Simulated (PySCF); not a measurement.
C₇H₈S

Input

```
{"job": {"kind": "nmr", "xc": "BHandHLYP", "basis": "pcSseg-1", "pop": false}, "charge": 0, "multiplicity": 1}
C      2.518126    -1.165798    -0.572824
S      1.222994    -0.779859    -1.799171
C      0.094358     0.043946    -0.726111
C      0.062825     1.319572    -0.337644
C     -1.102830     1.416354     0.580195
C     -1.296174     0.081393     1.277626
C     -1.059607    -0.616897    -0.045719
C     -2.154533     0.410050     0.150902
H      3.299138    -1.698376    -1.104991
H      2.906054    -0.240892    -0.156974
H      2.099706    -1.792732     0.208963
H      0.712140     2.129947    -0.601940
H     -1.373827     2.345480     1.057967
H     -1.445257    -0.231741     2.289461
H     -1.275070    -1.664027    -0.191842
H     -3.208040     0.443579    -0.027898
```

Launched as:

```sh
OMP_NUM_THREADS=1 python ens_run.py task.json out
```

Geometry: GFN2-xTB.

Level of theory: BHandHLYP/pcSseg-1, SCF density, gas phase, non-relativistic (PySCF 2.14.0).

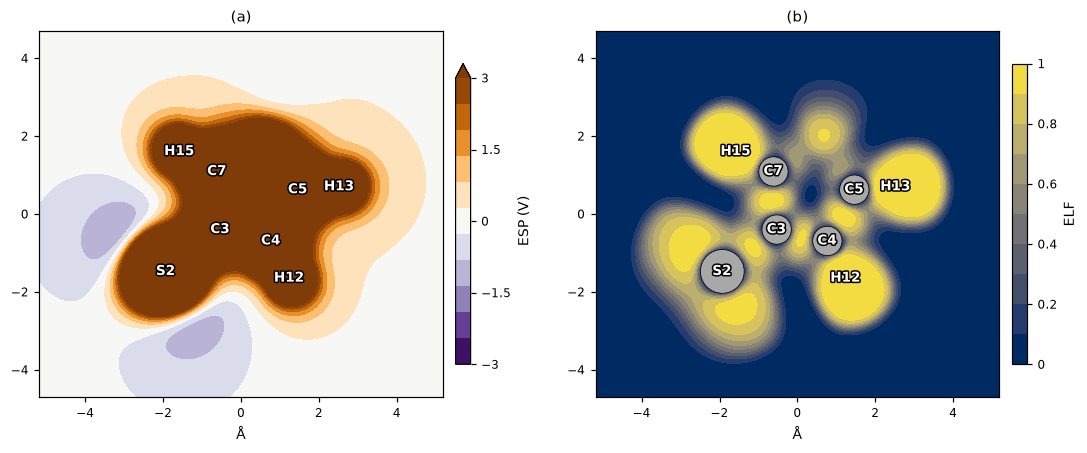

Figure 1. (a) electrostatic potential; (b) ELF on the plane of atoms C4, C3 and C7. Grey discs cover the atomic cores in the ELF map.

**What does the map show?**

Atoms in the plane: S, C and H. C–C (1.33 Å): the ELF peaks at about 0.95 between the atoms (a short, multiple covalent bond). C–S (1.76 Å): the ELF peaks at about 0.95 between the atoms, as expected for a shared electron pair. C–H (1.07 Å): the ELF climbs to about 1 towards the hydrogen, as it does in any bond to H; an ordinary covalent bond to hydrogen. C–C (1.49 Å): the ELF peaks at about 0.95 between the atoms; a shared electron pair. The ELF also peaks beside S2, away from the bonds: lone-pair regions. In this plane, outside the dense part of the molecule, the potential is most negative (−1.3 V) near S2.

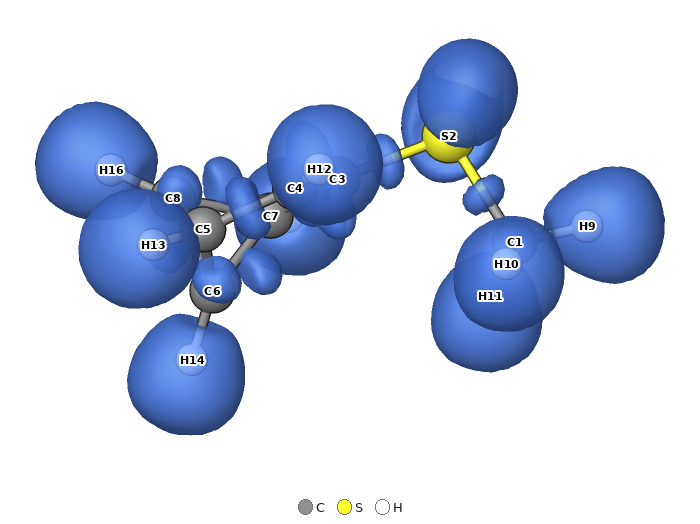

Figure 2. Isosurface of the electron localisation function at 0.85 (blue), seen from one side. Only the valence region is drawn (cores and ρ < 0.01 e/Å³ removed).

**What do the ELF domains correspond to?**

At this value the surface marks out eight regions between bonded C–C atoms (shared pairs), two regions between bonded C–S atoms (shared pairs), eight regions around hydrogen nuclei and one region wrapped around S (its lone pairs, merged into a ring or cap).

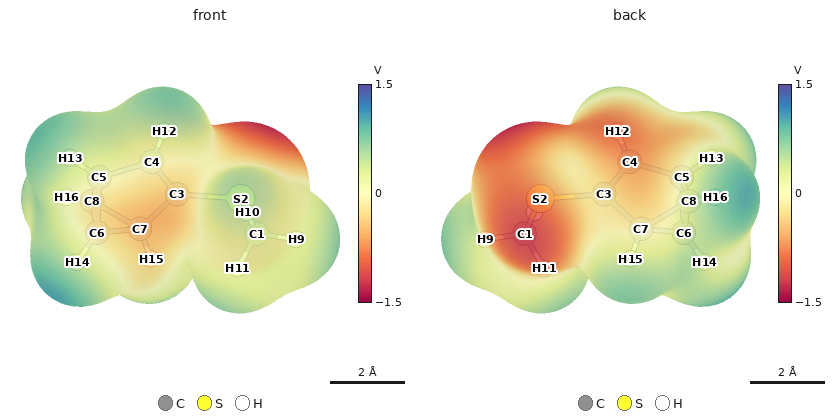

Figure 3. The molecular electrostatic potential painted on the density surface at 0.002 e/bohr³, seen from the front and from behind; red is negative and blue positive.

**Describe the electrostatic potential map.**

The most negative region (about −1.2 V) lies over S2, the most positive (about +1.0 V) over H14 and H16.

**What dipole moment does the calculation give?**

Its dipole moment is 2.37 D.

Cost: the BHandHLYP/pcSseg-1 NMR shielding run behind this (16 atoms in its input) took 55 s on one thread of AMD EPYC, with a peak memory of 0.84 GiB. The host was shared, so the time is rough.
